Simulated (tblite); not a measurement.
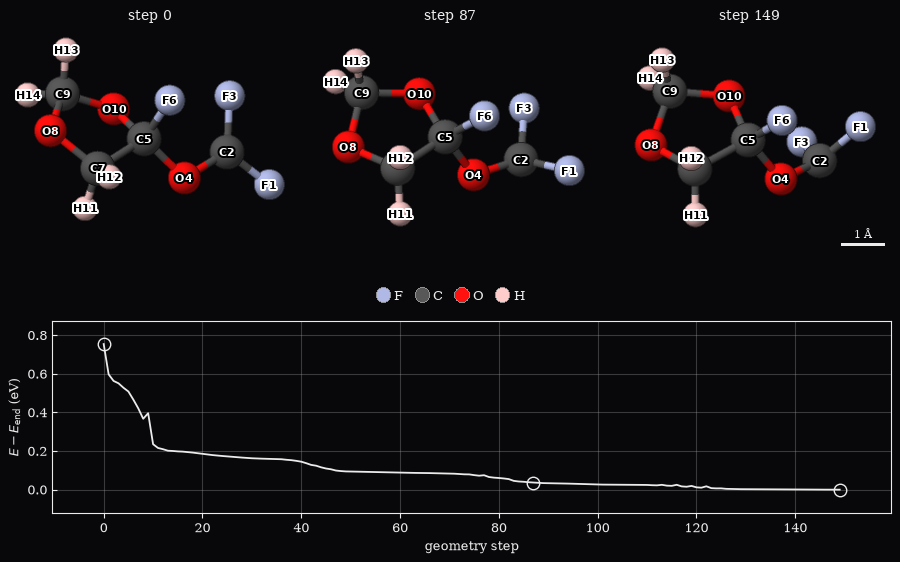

Frames of a relaxation of C4H4F3O3 (multiplicity 2), marked on the history of the run. A ball-and-stick model, seen from a free direction.

Method: GFN2-xTB geometry optimisation, gas phase in tblite 0.8.0. 

Question: Describe the path.

Answer: After 149 geometry steps the energy has fallen by 0.754 eV. The atom that moves furthest after the best rigid fit is F3 (1.80 Å). Largest moves by element: F 1.80 Å, O 0.80 Å, H 0.68 Å, C 0.35 Å. Some distances before and after: C5–O10 1.424 → 1.361 Å, C2–O4 1.368 → 1.321 Å, C5–C7 1.509 → 1.543 Å, O8–C9 1.424 → 1.391 Å. Bond angles that change, for instance: F1–C2–F3 118.8° → 109.2°, C2–O4–C5 112.1° → 120.2°, F3–C2–O4 122.6° → 117.5°. Among other motions, torsion angles change about C7–O8 by about 50°, C5–C7 by about 50°, O8–C9 by about 30°. From step 0 to 87: F1 moves most (0.94 Å), energy −0.718 eV. From step 87 to 149: F1 moves most (1.07 Å), energy −0.037 eV.

| step | E − E(0), eV |
| --- | --- |
| 0 | 0.0000 |
| 1 | -0.1570 |
| 2 | -0.1911 |
| 3 | -0.2033 |
| 4 | -0.2263 |
| 5 | -0.2459 |
| 6 | -0.2878 |
| 7 | -0.3332 |
| 8 | -0.3871 |
| 9 | -0.3583 |
| 10 | -0.5189 |
| 17 | -0.5597 |
| 25 | -0.5821 |
| 32 | -0.5938 |
| 39 | -0.6052 |
| 47 | -0.6552 |
| 54 | -0.6623 |
| 61 | -0.6670 |
| 69 | -0.6701 |
| 76 | -0.6821 |
| 83 | -0.7088 |
| 90 | -0.7209 |
| 98 | -0.7266 |
| 105 | -0.7291 |
| 112 | -0.7320 |
| 120 | -0.7424 |
| 127 | -0.7507 |
| 134 | -0.7523 |
| 142 | -0.7538 |
| 149 | -0.7544 |

Timing: the GFN2-xTB geometry optimisation behind this (14 atoms in its input) took 3.5 s (wall time) on one thread of AMD EPYC, with a peak memory of 0.18 GiB. The host was shared with other jobs.
